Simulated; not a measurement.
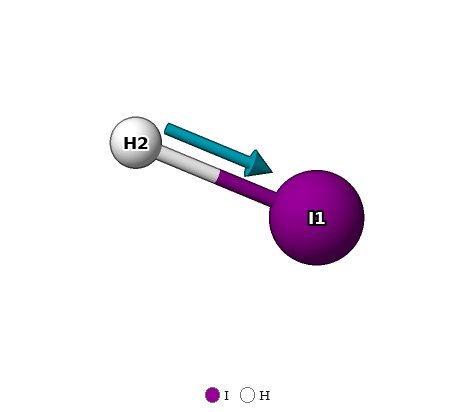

The arrows show one normal mode. Harmonic vibrations computed with RKS PBE0-D4/def2-TZVP, core potentials on I at a stationary point of the same level.

Question: What kind of motion is it?

Answer: Mostly I–H stretching.

Question: Estimate its harmonic wavenumber.

Answer: 2345 cm⁻¹; it is mode 1 of 1 counted from the lowest.

Time and hardware: the PBE0-D4/def2-TZVP vibrational analysis behind this (2 atoms in its input) needed 1.9 s of wall time on 4 threads (processor not recorded). The program was a development build.
